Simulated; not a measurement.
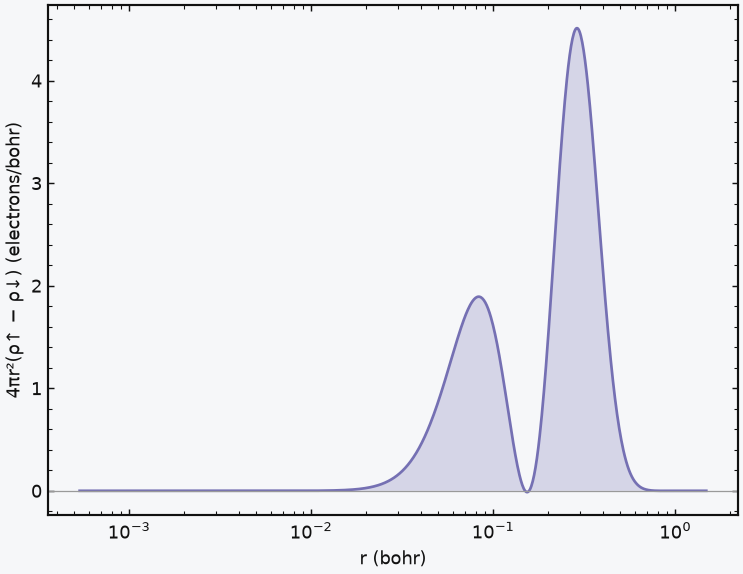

The plutonium ion Pu⁵⁵⁺ in the configuration [Kr] 4d1 5s2 (high spin). The calculation used the in-house radial solver at this level: scalar-relativistic Kohn-Sham, PBE, spin-polarised, spherical densities, finite nucleus.

```
Z 94
configuration [Kr] 4d1 5s2 5p0 6s0 4f0
relativity scalar-relativistic
functional pbe,pbe
spin polarised
nucleus finite rms 5.8948 fm
c 137.035999084
```

The plot shows the radial spin density.

**Read the plot.**

The curve integrates to 1 unpaired electron, held by 4d (+1). Its largest value, 4.51 electrons/bohr, lies near r = 0.29 bohr. Regions of the opposite sign are negligible.

Cost: the run behind this needed 0.16 s of wall time on one thread (processor not recorded).
